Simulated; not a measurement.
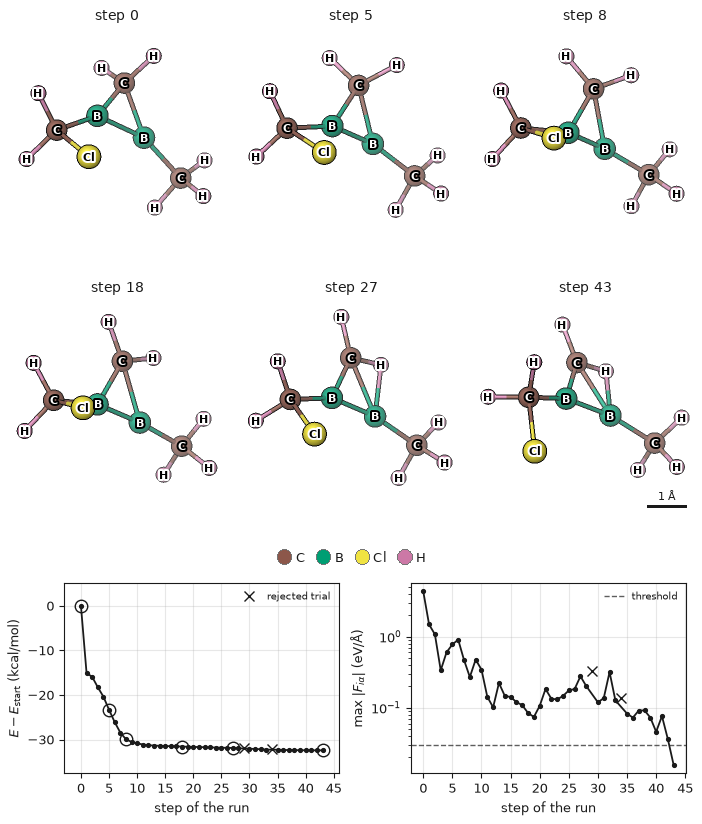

Frames of a relaxation of C$_{3}$H$_{7}$B$_{2}$Cl (coarse preliminary run), marked on the history of the run. A ball-and-stick model, seen from a free direction.

The start comes from a force field.

Computed with RKS PBE-D4/def2-SVP. (force threshold 0.03 eV/Å; at most 200 steps)

Describe the path.

The largest move after the best rigid fit is that of an H atom, 1.88 Å. By element the largest moves are H 1.88 Å, Cl 0.85 Å, C 0.46 Å, B 0.28 Å. Near-neighbour distances that change, for instance: B–H 2.254 → 1.524 Å, B–B 1.757 → 1.564 Å, B–C 1.526 → 1.645 Å, C–H 1.037 → 1.109 Å. Among the angles between lasting bonds that change: B–C–H 113.5° → 63.3°, B–C–H 115.7° → 164.3°, C–B–C 156.8° → 133.6°. Among other motions, torsion angles change about B–C by about 60°. After 41 accepted moves (43 points after the start) the energy has fallen by 32.4 kcal/mol. The largest force component goes from 4.3 to 0.016 eV/Å. The line search rejected the trial steps at points 29, 34 of the run, counted from 0. The run took 69 s on 4 threads of Arm Neoverse V1, with other jobs on the host. From step 0 to 5: an H atom moves most (0.52 Å), energy −23.3 kcal/mol. From step 5 to 8: an H atom moves most (0.58 Å), energy −6.61 kcal/mol. From step 8 to 18: an H atom moves most (0.52 Å), energy −1.65 kcal/mol. From step 18 to 27: the Cl atom moves most (0.73 Å), energy −0.32 kcal/mol. From step 27 to 43: an H atom moves most (0.68 Å), energy −0.54 kcal/mol.
